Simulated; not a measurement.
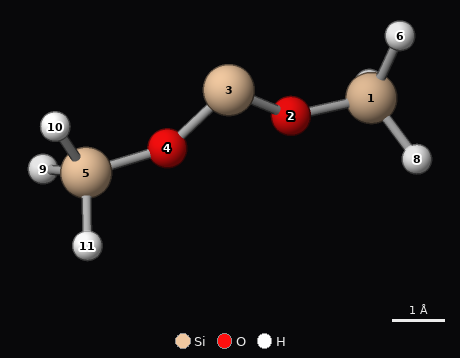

Si3H6O2, before the relaxation. The picture is a ball-and-stick view, seen from a free direction.

The start comes from PBE-D4/def2-SVP.

Computed with RKS PBE0-D4/def2-TZVP.

Input file:
```yaml
crystal:
  periodic: [false, false, false]
  atoms:
    - {symbol: Si, position_ang: [-2.853274, 0.543021, -0.565392]}
    - {symbol: O, position_ang: [-1.231869, 0.264450, -0.210134]}
    - {symbol: Si, position_ang: [-0.075740, 0.398099, 1.005340]}
    - {symbol: O, position_ang: [1.252690, -0.244759, 0.196780]}
    - {symbol: Si, position_ang: [2.880882, -0.632452, 0.373942]}
    - {symbol: H, position_ang: [-3.574167, 1.113089, 0.627857]}
    - {symbol: H, position_ang: [-3.495344, -0.756640, -0.957086]}
    - {symbol: H, position_ang: [-2.942196, 1.512805, -1.708451]}
    - {symbol: H, position_ang: [3.060258, -2.102976, 0.128464]}
    - {symbol: H, position_ang: [3.364749, -0.298147, 1.760550]}
    - {symbol: H, position_ang: [3.679311, 0.146610, -0.631269]}
basis:
  gaussian: {orbitals: def2-TZVP}
hamiltonian: {xc: pbe0, dispersion: d4}
relax: {f_tol: 0.005, max_steps: 150}
```

Predict the outcome.

The largest moves after the best rigid fit, 0.13 Å, are those of H8 and H11. Largest moves by element: H 0.13 Å, O 0.08 Å, Si 0.07 Å. Some distances before and after: O2–Si3 1.683 → 1.640 Å, Si1–H6 1.506 → 1.486 Å, Si1–H7 1.502 → 1.483 Å. Among the angles between lasting bonds that change: Si3–O4–Si5 143.2° → 146.7°. After 7 accepted moves (8 points after the start) the energy has fallen by 0.119 eV. Largest force component: 1.4 eV/Å at the start, 0.00054 eV/Å at the end. The line search rejected the trial step at point 7 of the run, counted from 0.

The structure at the end:

```xyz
11

Si   -2.7836    0.5304   -0.5613
O    -1.2194    0.2708   -0.1302
Si   -0.0877    0.3774    1.0521
O     1.2196   -0.2297    0.2695
Si    2.8141   -0.6171    0.3557
H    -3.5486    1.1103    0.5736
H    -3.3927   -0.7631   -0.9562
H    -2.8148    1.4706   -1.7080
H     2.9695   -2.0684    0.0920
H     3.3566   -0.2992    1.7025
H     3.5522    0.1610   -0.6690
```

After the run, drawn alike:

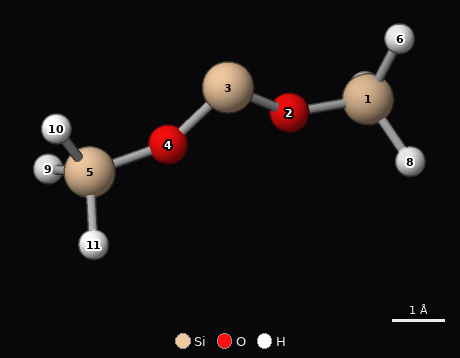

Cost: a run of the PBE0-D4/def2-TZVP relaxation behind this (11 atoms in its input) took 27 s of wall time on 4 threads of Intel Xeon Platinum 8488C. Command: `dft run in.yaml --threads 4 --pin off --events-out ev --progress --plain --max-ram 10444MiB`. The host was shared with other jobs. The program was a development build.
